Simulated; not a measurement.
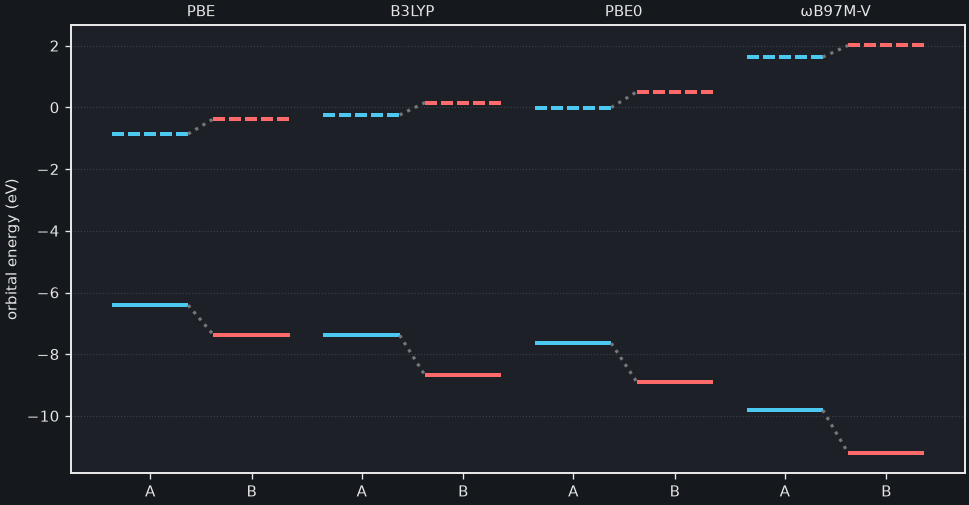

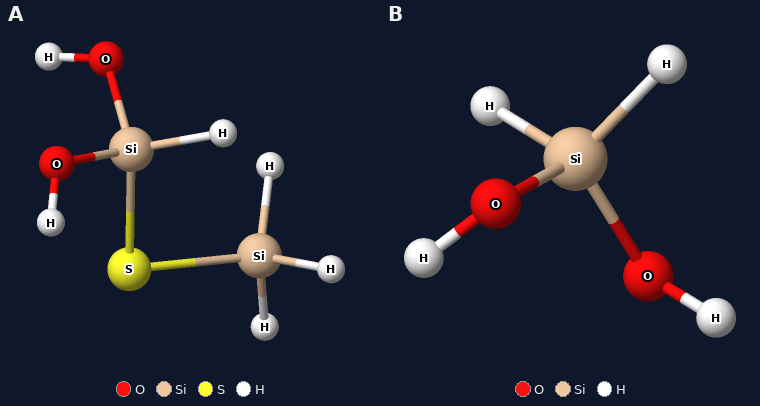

One change: A, Si₂H₆SO₂ (SMILES O[SiH](O)S[SiH3]), becomes B, SiH₄O₂ (SMILES O[SiH2]O). SiH₃S (bound through S) on Si is replaced by H. HOMO (solid) and LUMO (dashed) computed in def2-TZVPP at PBE0-D4/def2-TZVP geometries, both minima by their frequencies, gas phase. Empty levels above zero depend strongly on the basis.

### What does the change do to HOMO and LUMO?

PBE: the HOMO falls by 0.97 eV, the LUMO rises by 0.49 eV, and the separation goes from 5.55 to 7.01 eV. B3LYP: the HOMO falls by 1.30 eV, the LUMO rises by 0.40 eV, and the separation goes from 7.14 to 8.85 eV. PBE0: the HOMO falls by 1.25 eV, the LUMO rises by 0.51 eV, and the separation goes from 7.64 to 9.39 eV. ωB97M-V: the HOMO falls by 1.39 eV, the LUMO rises by 0.38 eV, and the separation goes from 11.44 to 13.21 eV.

### Do the functionals agree on the effect?

They agree on the direction for both levels; the HOMO shift lies between −1.39 and −0.97 eV and the LUMO shift between 0.38 and 0.51 eV, while the separations themselves differ by up to 6.2 eV between functionals.

Caveats: one conformer of each flexible molecule.
